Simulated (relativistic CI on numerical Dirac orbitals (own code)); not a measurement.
Ru²⁺: relativistic CI calculation

System: Ru²⁺.
Method: Dirac-Coulomb-Breit CI, KLI orbitals optimised for each configuration, model QED (radiative potential, 1s self-energy scaled to tabulated hydrogen-like ionisation energies), valence Slater integrals scaled by 0.75, one configuration in a parametric crystal field (relativistic CI on numerical Dirac orbitals, in-house).

## Input file
```
atom Ru  Z=44  charge=2  electrons=42
nucleus A=102  rms_radius_fm=4.4809
hamiltonian dirac-coulomb  breit=on  qed=on  c_scale=1
orbitals kli  potential=per-configuration
slater_scale 0.75
correlation none
mixing on
configurations
  [Kr] 4d6
end
crystal_field D4h 10Dq=22600 Ds=-270 Dt=660
```

Hardware: 1 CPU thread, shared host.

The program writes its results to a structured record and prints no log; tables and figures of this report are taken from that record.

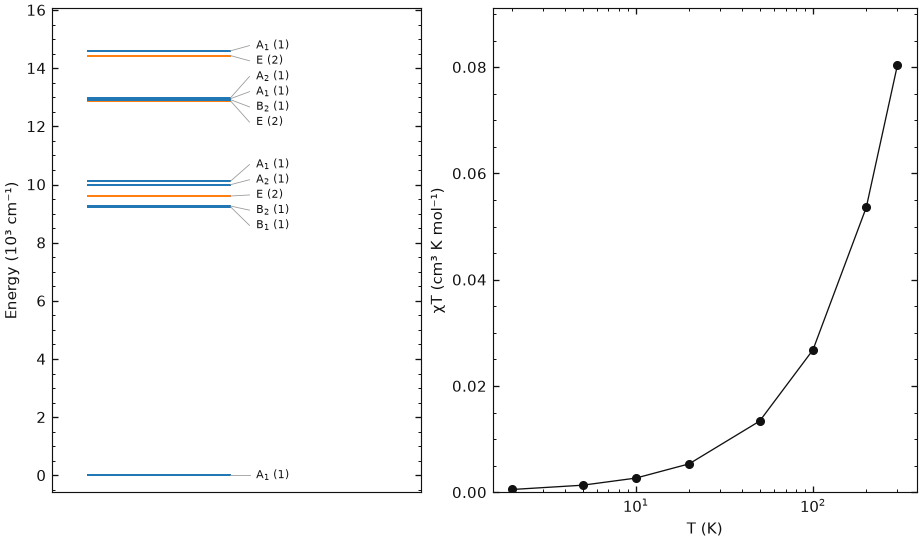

Fig. 1: Ru²⁺ (4d⁶) in a field of D4h symmetry with 10Dq = 22,600, Ds = −270, Dt = 660 cm⁻¹. Labels give the double-group representation and, in brackets, the degeneracy; the lowest 12 of 160 levels are drawn. One open-shell configuration in a parametric field without covalency; powder susceptibility by Van Vleck's formula. The ground level is A₁, a singlet, with total spin S = 0.07 (from expectation values). The next level lies at 9,240 cm⁻¹ (B₁). The field lowers the ground state by 22,200 cm⁻¹ against the free ion. χT is close to 0 cm³ K mol⁻¹ at 2 K, 0.0134 at 50 K and 0.0804 at 300 K, an effective moment of 0.80 μB at room temperature.

## Key numbers

- outcome: converged
- levels computed: 160

## Remarks

Caveats: the configuration is the one typed, which at low charge need not be the free ion's ground configuration.
